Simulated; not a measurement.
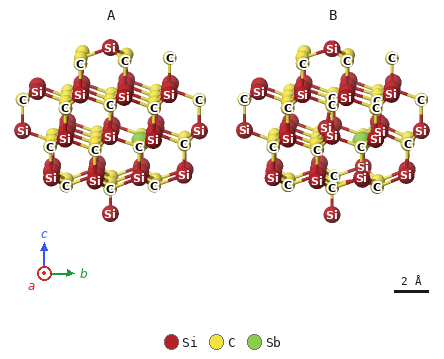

Two geometries of a defect cell of composition Si48C47Sb (cell charge +1), drawn at one scale. One is the start of a relaxation, the other its converged end. Style: ball-and-stick. Shown: the atoms within 5.8 Å of the atom that moves most (axes of the cell of the calculation (origin shifted)), from a free direction.

All numbers below come from an electronic-structure code, DFT, PBEsol, PAW, plane waves. Settings: plane-wave cutoff 420 eV; k-point mesh 1 × 1 × 1; mesh shifted by (0.25, 0.25, 0.25); no spin polarisation; atoms relaxed in a fixed cell; force threshold 0.03 eV/Å; at most 80 steps.

**Which one is relaxed?**

Structure B is the relaxed one. The largest moves, 0.44 Å, are those of Si atoms. Largest moves by element: Si 0.44 Å, C 0.13 Å, Sb 0.05 Å. The cell doesn't change. Near-neighbour distances that change, for instance: Si–Si 3.051 → 3.785 Å, Si–Si 3.056 → 3.770 Å, Si–Si 3.097 → 3.797 Å, Si–Si 3.082 → 3.774 Å. Among the angles between lasting bonds that change: Si–C–Si 111.9° → 97.0°, Si–C–Si 111.5° → 97.4°, Si–C–Si 111.5° → 97.6°. Over 5 geometry steps the energy falls by 16.586 eV per cell of the calculation. Largest force component: 23 eV/Å at the start, 0.018 eV/Å at the end. The run took 70 s on 7 threads of Arm Neoverse-V2, peak memory 2 GiB.

Limits of the set-up: the cell is charged, on a uniform background, and energies carry no finite-size correction.
